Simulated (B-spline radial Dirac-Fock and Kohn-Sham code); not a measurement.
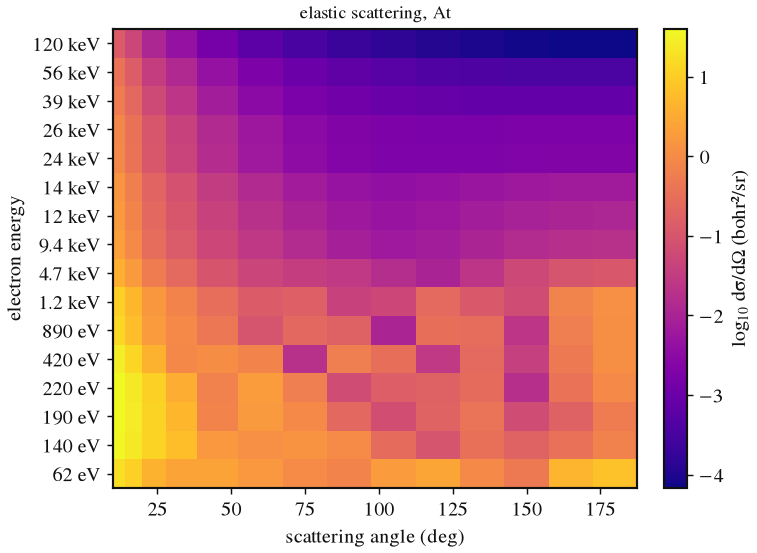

A map of the differential cross section for elastic electron scattering over angle and energy (one row an energy, not to scale). System: neutral astatine. The calculation used Dirac partial waves in the static Dirac–Fock field with Furness–McCarthy exchange, no polarisation or absorption (a radial B-spline solver).

Question: At which energies and angles does the cross section have minima?

Answer: The deepest dip lies at 887 eV and 105° (0.011 bohr²/sr). Marked minima (at least 40 % below the values at larger angles) show at 62 eV (90° and 150°); 140 eV (120° and 150°); 190 eV (45°, 105° and 150°); 220 eV (45°, 90° and 150°); 420 eV (75°, 120° and 150°), and at further energies up to 14 keV; above that any minima are shallower. At 90° the cross section goes from 0.74 bohr²/sr at 62 eV to 2.1 × 10⁻⁴ at 120 keV. The model is rough under about 200 eV.
